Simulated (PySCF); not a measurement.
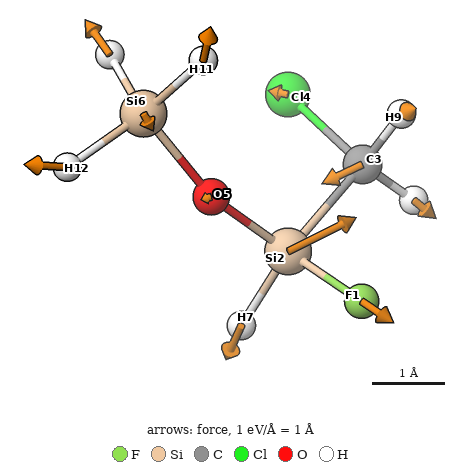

Starting geometry of CH6ClFOSi2 with the computed forces as orange arrows. The picture is a ball-and-stick view, seen from a free direction.

The start comes from GFN2-xTB.

Theory: PySCF 2.14.0, density-fitted response routines, PBE0-D3(BJ)/def2-SVP geometry optimisation, gas phase. 

What follows when this structure is relaxed?

Answer. It isn't relaxed: the largest force vector, on a Si atom, is 1.15 eV/Å. The final displacements have little in common with the starting forces (cosine between the two patterns −0.01). After 20 geometry steps the energy has fallen by 4.74 kcal/mol. The largest move after the best rigid fit is that of an H atom, 0.94 Å. Largest moves by element: H 0.94 Å, Cl 0.48 Å, F 0.36 Å, O 0.26 Å, C 0.23 Å, Si 0.17 Å. Among the contacts that change: O–Si 1.596 → 1.633 Å, H–Si 1.445 → 1.480 Å, O–Si 1.636 → 1.666 Å, H–Si 1.460 → 1.490 Å. Bond angles that change, for instance: Si–O–Si 162.7° → 146.3°, O–Si–H 103.6° → 107.5°, H–Si–H 113.3° → 109.4°. Among other motions, groups turn about O–Si by about 35°. The run took 2.7 min on 1 thread of Intel(R) Xeon(R) Platinum 8259CL CPU @ 2.50GHz, with other jobs on the host.
